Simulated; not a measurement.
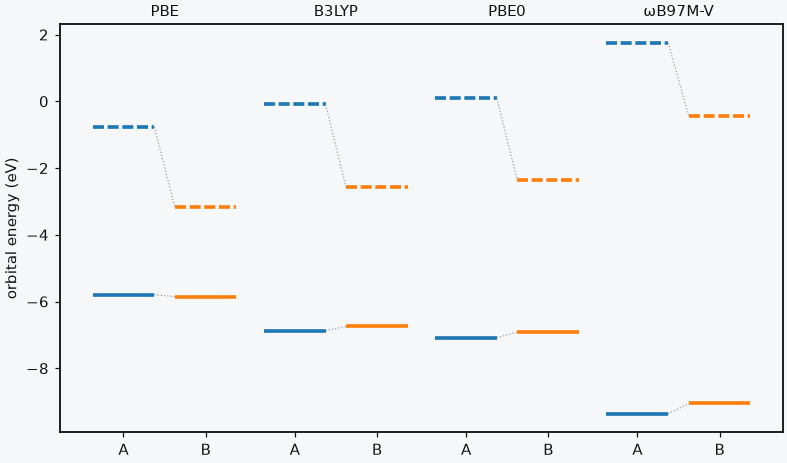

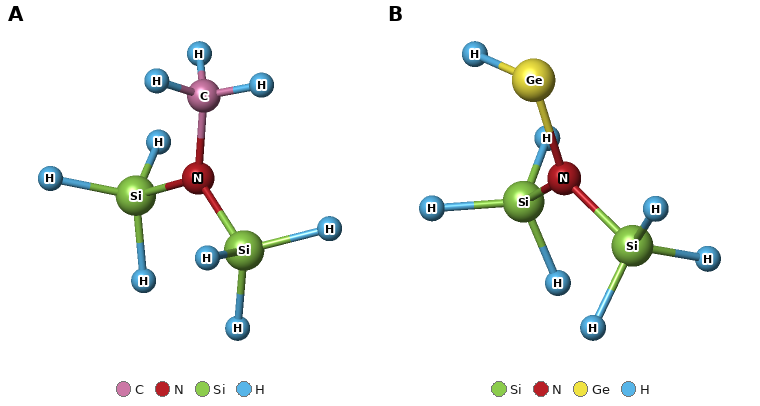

One change: A, CH₉NSi₂ (SMILES CN([SiH3])[SiH3]), becomes B, GeSi₂NH₇ (SMILES [SiH3][N]([SiH3])[GeH]). CH₃ on N is replaced by GeH. HOMO (solid) and LUMO (dashed) computed in def2-TZVPP at PBE0-D4/def2-TZVP geometries, both minima by their frequencies, gas phase. Empty levels above zero depend strongly on the basis.

### What does the change do to HOMO and LUMO?

PBE: the HOMO falls by 0.06 eV, the LUMO falls by 2.40 eV, and the separation goes from 5.03 to 2.69 eV. B3LYP: the HOMO rises by 0.12 eV, the LUMO falls by 2.49 eV, and the separation goes from 6.78 to 4.17 eV. PBE0: the HOMO rises by 0.17 eV, the LUMO falls by 2.46 eV, and the separation goes from 7.18 to 4.54 eV. ωB97M-V: the HOMO rises by 0.31 eV, the LUMO falls by 2.20 eV, and the separation goes from 11.12 to 8.61 eV.

### Do the functionals agree on the effect?

Not on every direction; the HOMO shift lies between −0.06 and 0.31 eV and the LUMO shift between −2.49 and −2.20 eV, while the separations themselves differ by up to 6.1 eV between functionals.
